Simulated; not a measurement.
# BeCl2 (model cell, started as fluorite): phonons and vibrational spectra, part 2 of 2

How does BeCl2 (model cell, started as fluorite) vibrate, and is this structure a minimum?

DFT PBEsol, scalar-relativistic, plane waves, PAW; PAW set soft_1.

So far. Step 4 (Tight relaxation): The forces vanish by symmetry and the pressure is -0.009 GPa, within the tolerances set. The cell now holds 17.30 Å³/atom. Step 5 (Linear response at the zone centre): Before it was imposed, the acoustic sum rule was missed by 2.5e-4 eV/Å² and the charge sum rule by 5.3e-4 e. Small misses are needed for a sound result but don't prove that mesh and cutoff are converged. The relaxed cell has a = 5.921 Å (conventional setting).

The structure was built from a prototype and need not be the compound's stable phase.

## Step 6: Phonons on a q mesh

Stability and thermal properties need the whole zone. Linear response on a 4×4×4 q mesh gives force constants as far as a supercell of that size would, and the tensors from the zone-centre run are typed in so that the long-range dipole term is interpolated apart.

Input file input.yaml:

```yaml
crystal:
  lattice:
    - [0.0, 2.960324773, 2.960324773]
    - [2.960324773, 0.0, 2.960324773]
    - [2.960324773, 2.960324773, 0.0]
  atoms:
    - { symbol: Be, position: [0.0, 0.0, 0.0] }
    - { symbol: Cl, position: [0.25, 0.25, 0.25] }
    - { symbol: Cl, position: [0.75, 0.75, 0.75] }
kpoints:
  mp_grid: { grid: [8, 8, 8] }
hamiltonian:
  xc: pbesol
  pseudopotentials: { kind: paw, paw: { folder: soft_1 }, xc_functional: pbe }
scf:
  occupations: { method: fixed }
output:
  eigenvalues: true
phonons:
  method: dfpt
  qmesh: [4, 4, 4]
  temperatures: { t_max: 1000, t_step: 50 }
  qpath:
    path:
      - [[0.0, 0.0, 0.0], [0.5, 0.0, 0.5], [0.625, 0.25, 0.625]]
      - [[0.375, 0.375, 0.75], [0.0, 0.0, 0.0], [0.5, 0.5, 0.5], [0.5, 0.25, 0.75], [0.5, 0.0, 0.5]]
    npoints: 10
  non_analytic_term:
    high_frequency_dielectric_tensor: [[4.5976, 0.0, 0.0], [0.0, 4.5976, 0.0], [0.0, 0.0, 4.5976]]
    born_effective_charges:
      - { species: Be, tensor: [[2.9149, 0.0, 0.0], [0.0, 2.9149, 0.0], [0.0, 0.0, 2.9149]] }
      - { species: Cl, tensor: [[-1.4575, 0.0, 0.0], [0.0, -1.4575, 0.0], [0.0, 0.0, -1.4575]] }
      - { species: Cl, tensor: [[-1.4575, 0.0, 0.0], [0.0, -1.4575, 0.0], [0.0, 0.0, -1.4575]] }
    source: "zone-centre run at this cell"
```

On the command line:

```sh
$ dft run input.yaml --threads 4 --pin off --max-ram 10240MiB --backend cpu --events-out ev --progress --plain --runs-dir out
```

Numbers of over 12 decimals in the logs are rounded to 6 here.

Log:

```text
Warning: phonons: the dynamical matrix that this run interpolates holds no multipole term above the dipole-dipole one, and a site of this crystal is no centre of inversion, so its interpolated transverse optical and acoustic branches and sound speeds can stay off near Gamma, and the density of states and the thermodynamics with them. What a run solves at a wave vector of phonons.qpoints, Gamma apart, where the deck admits one, is free of this, and under fd what a larger phonons.supercell samples
[...]
Crystal: 3 atoms, lattice volume = 51.886 Å³
Basis set: ecut = 420 eV, 965 PW (Γ), exchange–correlation on 60×60×60 points (8 copies of the dense FFT grid, shifted against one another)
Bands: 12, of which v1, the nominal top of the filled ones, is band 8 counted from 1 (7 counted from 0)
Symmetry: 48 space group operations
k-points: 29 of 512
[...]
SCF iter   1: F=—  HF=-2213.327184 eV  |F-HF|=—  |Δ(HF+E_count)|=         —  Δρ=2.76e-2  dr2=5.98e-1  ethr=3.10e-3  ⟨swp⟩=5.3  Hψ=2081  notcnv=0  defer=24
[...]
SCF iter   9: F=-2213.155219 eV  HF=-2213.155219 eV  |F-HF|=4.55e-13  |Δ(HF+E_count)|=  7.28e-11  Δρ=1.12e-7  dr2=2.90e-12  ethr=1.00e-12  ⟨swp⟩=7.5  Hψ=2118  notcnv=0
SCF 1 converged in 9 iterations: F = -2213.155219 eV  dr2 = 2.90e-12
[...]
NSCF: frozen V_eff on 29 k-points
[...]
DFPT response loops at q = (0, 0, 0) (fractional): preconditioner auto → none (the input reference at scf.mixing.eps_inf says where Resta's filter doesn't serve); β = 0.50; Broyden in place of MSR1
[...]
SCF converged after 9 iterations
Free energy (F): -2213.155219 eV
[...]
Internal energy: -2213.155219 eV  (E = F + TS)
E sigma→0 (E₀):  -2213.155219 eV
Fermi energy:    5.029420 eV
[...]
--- Band table (eV; the first three rows and the last of 29) ---
  k-point 0: bands = [... 4 lower, 1.1868, 3.4621, 3.4621, 3.4621, 6.9798, 8.4281, 8.4281, 8.4281]
  k-point 1: bands = [... 4 lower, 1.1977, 3.0875, 3.2820, 3.2820, 7.5430, 8.6726, 8.6726, 8.6805]
  k-point 2: bands = [... 4 lower, 1.2542, 2.4016, 2.8438, 2.8438, 8.3687, 9.3563, 9.3563, 9.7560]
  k-point 28: bands = [... 4 lower, 1.7273, 1.7273, 4.6729, 4.7847, 8.2719, 10.2668, 11.3863, 11.3863]
--- Phonons (Γ-DFPT): 2 representative perturbations + reference (Σ response iterations 6) ---
  ASR residual: 8.246e-5 → 0.000e0 eV/Å²; symmetrization residual: 1.242e-7 eV/Å²
  ASR residual per site (eV/Å²): 7.22e-5 8.25e-5 8.25e-5
  Γ frequencies (cm⁻¹): -291.76 -291.76 -291.76 0.00 0.00 0.00 219.28 219.28 219.28
--- Phonons (arbitrary-q DFPT): 8 irreducible q on the 4×4×4 mesh ---
  q = [0.0000, 0.0000, 0.0000] (star 1, of the zone-centre solve; hermiticity 6.60e-8, symmetrization 1.50e-13): -291.76 -291.76 -291.76 -0.00 0.00 0.00 219.28 219.28 219.28
  q = [0.0000, 0.0000, 0.2500] (star 8, 2 solved perturbations on 288 of 512 k-point pairs; hermiticity 6.16e-8, symmetrization 2.72e-13): -310.46 -310.46 -123.29 107.46 107.46 195.14 216.82 216.82 320.77
[...]
q = [0.0000, 0.2500, 0.2500] (star 6, 4 solved perturbations in 528 linear systems a pass and spin channel, the states on 164 of 512 k-point pairs; hermiticity 1.64e-7, symmetrization 2.07e-14): -323.62 -323.62 -131.08 -131.08 -54.13 227.84 263.30 263.30 381.90
[...]
sum rule: each row above includes the acoustic sum rule's correction from the zone centre's row sums; it moved no ω² by more than (1.48 cm⁻¹)²
  mesh force constants: q→R imaginary residual 1.98e-17; ASR residual 8.246e-5 → 0.000e0 eV/Å²; symmetrization residual 6.661e-15 eV/Å²
  interpolated dispersion: 63 rows × 9 modes
  density of states and harmonic sums: on the 20×20×20 q-mesh, interpolated from the force constants of a 4×4×4 supercell (with the dipole–dipole term of supplied tensors)
  largest difference from the sums on the solved wave vectors: F 2.28e-2 eV, S 2.85e-5 and C_V 7.93e-6 eV/K
  zero-point energy: 0.068550 eV/cell   skipped modes (ω ≤ 0): 1105, of them read as no rigid motion or as one in doubt: 1102 (4.387e0 modes/cell left out, lowest -333.96 cm⁻¹)   left out of the sums: 4.87e-1 of the cell's modes: C_V's classical limit lies that fraction below 3 k_B per atom; for a crystal, a wire or a layer, F and S can be off by more, and a phonons.interpolated_qmesh denser along its periods is the remedy for the sampling
```

Run time: 41 s. Hardware: 4 threads of Intel Xeon Platinum 8488C (Sapphire Rapids), shared host; peak memory 1.1 GiB.

This step gave:

```yaml
sum_rule_residual_before_enforcement: 8.25e-5 eV/Å²
lowest_frequency_on_the_path: -334.0 cm⁻¹
highest_frequency_on_the_path_or_at_a_solved_wavevector: 383.4 cm⁻¹
lowest_mode_on_the_q_mesh_acoustic_modes_at_gamma_apart: -333.8 cm⁻¹
```

Frequencies (cm⁻¹) solved at each irreducible wavevector; negative means imaginary. Frequencies by wavevector, by row:

```csv
q in reciprocal lattice units,star,mode 1,mode 2,mode 3,mode 4,mode 5,mode 6,mode 7,mode 8,mode 9
0 0 0,1,-291.8,-291.8,-291.8,0,0,0,219.3,219.3,219.3
0 0 0.25,8,-310.5,-310.5,-123.3,107.5,107.5,195.1,216.8,216.8,320.8
0 0 -0.5,4,-326.7,-326.7,-222,166.6,166.6,193.1,201,201,292
0 0.25 0.25,6,-323.6,-323.6,-131.1,-131.1,-54.1,227.8,263.3,263.3,381.9
0 0.25 -0.5,24,-330.1,-308.2,-209.7,-170.2,-118.3,236.6,264.2,273.7,301.5
0 0.25 -0.25,12,-316.7,-311.3,-182.5,-140.4,112.5,198.2,220.1,246.9,303.6
0 -0.5 -0.5,3,-333.8,-333.8,-271.5,-197.9,-197.9,286.2,286.2,311.6,383.4
0.25 -0.5 -0.25,6,-328.6,-236,-228.9,-225.8,-225.8,237.2,237.2,295.5,305.5
```

Interpolated from a 4×4×4 q mesh, with the LO-TO term (at Γ the limit along the path; where Γ stands inside the path, tables give the limit on arrival). Phonon branches along the path, in cm⁻¹:

```csv
point,branch 1,branch 2,branch 3,branch 4,branch 5,branch 6,branch 7,branch 8,branch 9
Γ,-292,-292,0,0,0,219,219,219,366
X,-334,-334,-272,-198,-198,286,286,312,383
U,-333,-284,-248,-228,-147,262,270,274,308
jump to K,-333,-284,-248,-228,-147,262,270,274,308
Γ,-292,-292,0,0,0,219,219,219,366
L,-327,-327,-222,167,167,193,201,201,292
W,-329,-236,-229,-226,-226,237,237,296,306
X,-334,-334,-272,-198,-198,286,286,312,383
```

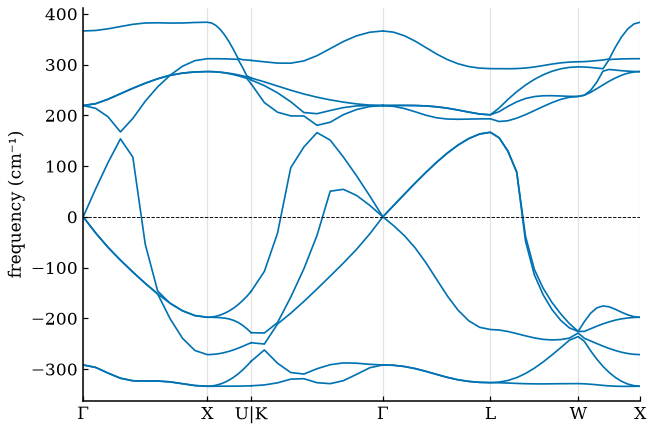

Phonon branches along the path.

The phonon density of states has structure finer than the step of the table below, so its rows give means over 25 cm⁻¹, whole bins alone (the curve runs from -335 to 385 cm⁻¹). Peaks (cm⁻¹: height): -325.0: 0.0853, -225.0: 0.0172, 235.0: 0.0390, 305.0: 0.0418.

Tetrahedra on a 20×20×20 mesh, mean over bins of 10 cm-1. Interpolated from a 4×4×4 q mesh. Table of phonon density of states by wavenumber; means over each step:

```csv
wavenumber (cm⁻¹),phonon density of states (1/cm⁻¹/cell)
-300,0.0207
-275,0.00542
-250,0.00686
-225,0.0154
-200,0.0148
-175,0.0147
-150,0.0128
-125,0.0103
-100,0.00787
-75,0.00544
-50,0.00355
-25,0.00271
0,0.00246
25,0.00263
50,0.00271
75,0.00303
100,0.00383
125,0.00472
150,0.00566
175,0.00619
200,0.0175
225,0.0294
250,0.0339
275,0.0267
300,0.0301
325,0.00966
350,0.00512
```

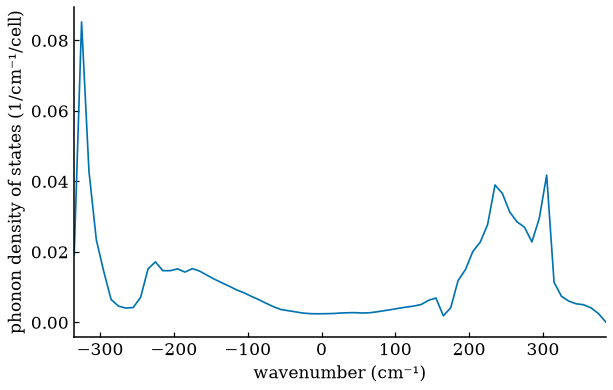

Phonon density of states against wavenumber.

The partial phonon density of states has structure finer than the step of the table below, so its rows give means over 50 cm⁻¹, whole bins alone (the curve runs from -344 to 405 cm⁻¹). Peaks (cm⁻¹: height): Be -324.9: 0.0651; Cl -324.9: 0.00569, -183.7: 0.0127, 235.3: 0.0331, 301.2: 0.0312.

Phonopy on the run's constants, 17x17x17 mesh, Gaussian sigma 5.3 cm-1. Interpolated from a 4×4×4 q mesh. The partial phonon density of states by wavenumber; means over each step; values in 1/cm⁻¹/cell:

```csv
wavenumber (cm⁻¹),Be,Cl
-300,0.0222,0.00339
-250,0.00287,0.00563
-200,0.00333,0.0117
-150,0.00196,0.0109
-100,0.00102,0.00704
-50,5.1e-4,0.00353
0,1.1e-4,9.1e-4
50,3.1e-4,0.00282
100,2.3e-4,0.00382
150,2.7e-4,0.00506
200,0.00204,0.0150
250,0.00393,0.0283
300,0.00469,0.0201
350,0.00393,9.7e-4
```

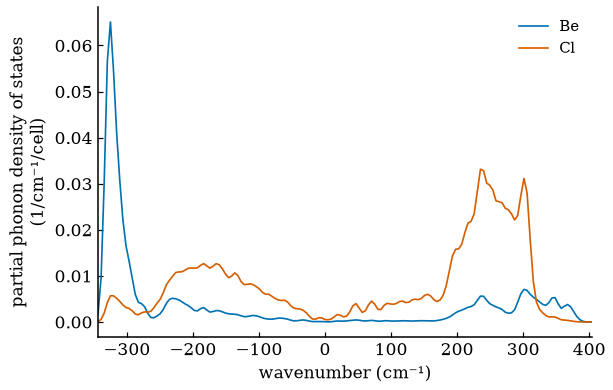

Partial phonon density of states against wavenumber.

Symmetry leaves 8 wavevectors to solve. The lowest mode among them, the acoustic zeros apart, lies at q = (0, -0.5, -0.5) and is imaginary, 333.8i cm⁻¹, so the energy falls along it.

## Step 7: Another isotope

An isotope changes the mass and not the force constants, so no new electronic calculation is needed; the shifts show which modes move this element.

The same force constants with the mass of Cl changed from 35.450 to 36.966 u (phonopy, no LO-TO term). Both lists are sorted by frequency; levels can cross, so a row need not hold one and the same mode. Modes under 3 cm⁻¹ are left out. Isotope shifts, by row:

```csv
q,rank,natural mass (cm⁻¹),changed mass (cm⁻¹)
0 0 0,1,-291.8,-291.1
0 0 0,2,-291.8,-291.1
0 0 0,3,-291.8,-291.1
0 0 0,7,219.3,214.7
0 0 0,8,219.3,214.7
0 0 0,9,219.3,214.7
0 0 0.25,1,-310.5,-309.9
0 0 0.25,2,-310.5,-309.9
0 0 0.25,3,-123.3,-121.6
0 0 0.25,4,107.5,105.4
0 0 0.25,5,107.5,105.4
0 0 0.25,6,195.1,191.2
0 0 0.25,7,216.8,212.4
0 0 0.25,8,216.8,212.4
0 0 0.25,9,320.8,318.2
0 0 -0.5,1,-326.7,-326.1
0 0 -0.5,2,-326.7,-326.1
0 0 -0.5,3,-222,-220.2
0 0 -0.5,4,166.6,163.1
0 0 -0.5,5,166.6,163.1
0 0 -0.5,6,193.1,189.1
0 0 -0.5,7,201,197.2
0 0 -0.5,8,201,197.2
0 0 -0.5,9,292,288.3
0 0.25 0.25,1,-323.6,-323
0 0.25 0.25,2,-323.6,-323
0 0.25 0.25,3,-131.1,-128.5
0 0.25 0.25,4,-131.1,-128.5
0 0.25 0.25,5,-54.13,-53.01
0 0.25 0.25,6,227.8,223.4
0 0.25 0.25,7,263.3,258.1
0 0.25 0.25,8,263.3,258.1
0 0.25 0.25,9,381.9,381.4
```

A mode of this element alone would shift by -2.07 %. The highest zone-centre frequency without the field goes from 219.3 to 214.7 cm⁻¹ (-2.1 %).

## Step 8: Results

```json
{"space group after relaxation (within 0.01 Å)": "Fm-3m", "volume per atom": "17.3 Å³", "gap on the k-mesh": "1.90 eV", "highest optical mode at the zone centre (no LO-TO term)": "219 cm⁻¹", "top of the zone-centre spectrum with the field": "366 cm⁻¹", "lowest optical zone-centre mode": "-292 cm⁻¹", "mean high-frequency dielectric constant": "4.60", "largest Born charge (third of the trace)": "2.91 e", "lowest mode on the q mesh (acoustic modes at Γ apart)": "-334 cm⁻¹", "highest frequency on the path or at a solved wavevector": "383 cm⁻¹", "imaginary modes on the 4×4×4 q mesh": "yes"}
```

**Reading.** Modes are clearly imaginary (beyond 10i cm⁻¹) at 8 of the 8 irreducible wavevectors, most at q = (0, -0.5, -0.5) (333.8i cm⁻¹), so this structure is not a minimum of the energy. Without the field, the optical modes at Γ span -292 to 219 cm⁻¹ (negative means imaginary). The highest mode in this list at Γ, 219.3 cm⁻¹, is mostly motion of Cl (100 % of the kinetic energy). With the macroscopic field of the longitudinal modes the top of the zone-centre spectrum lies at 366 cm⁻¹, against 219 cm⁻¹ without it. Averaged over orientations, the strongest Raman line at 532 nm and 300 K is at 219 cm⁻¹. The tensors are the static, non-resonant ones, while 532 nm light (2.33 eV) lies above the computed gap. The program warns that the interpolation holds no quadrupole term, so branches close to Γ can be off in this crystal. The PAW files were made for PBE and serve the other functionals too. The starting cell was built on a prototype and not taken from a measurement, so the phase need not exist. These are harmonic frequencies at zero temperature: anharmonic shifts, linewidths and thermal expansion are left out.

[Logs are printed without paths, hosts, clocks, repeated set-up lines and the standing remarks that a program may print on its own settings, such as how far it seeks lower states.]

[Hosts, paths, dates, database ids (printed as entryN), source tags and the programs' standing remarks are cut or masked in the printed files.]
